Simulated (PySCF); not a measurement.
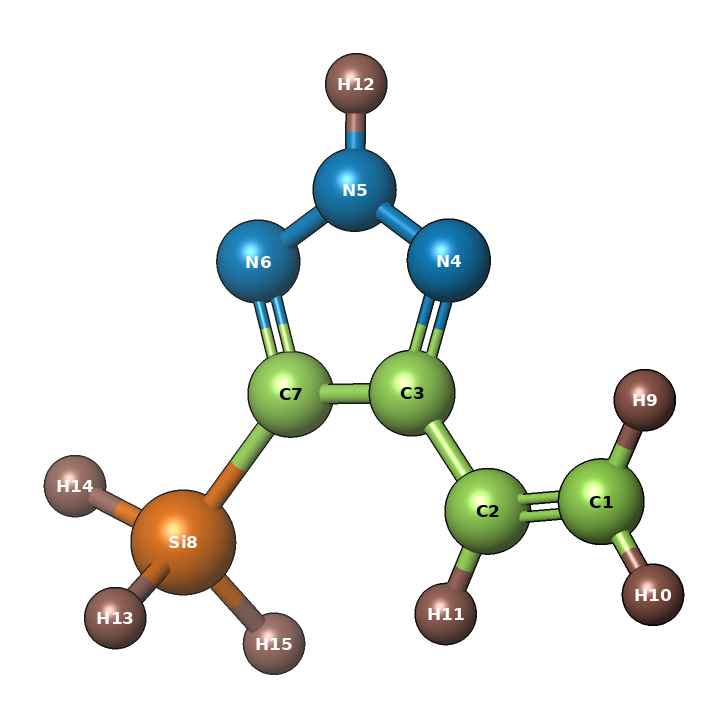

The computed structure is the end point of a PBE0-D3(BJ)/def2-SVP optimisation. No frequency run is at hand to confirm it as a minimum. Properties computed with B3LYP/pcJ-1 indirect spin-spin coupling, non-relativistic, gas phase (PySCF 2.14.0). Isotopes: 13C, 1H, 15N, 29Si.

Give the spin–spin coupling constants of these pairs, with the number of bonds between them: Si8/H14, Si8/H15, C2/N4, C3/N5, N4/H11.

```
    pair  bonds apart  J (Hz)
Si8, H14            1  −232.4
Si8, H15            1  −215.0
  C2, N4            2    −7.7
  C3, N5            2    −4.4
 N4, H11            3    −4.1
```

The B3LYP/pcJ-1 indirect spin-spin coupling run behind this (15 atoms in its input) took 2.8 min of wall time on one thread of Arm Neoverse N1, with a peak memory of 1.2 GiB. The host was shared with other jobs, which can slow a run.
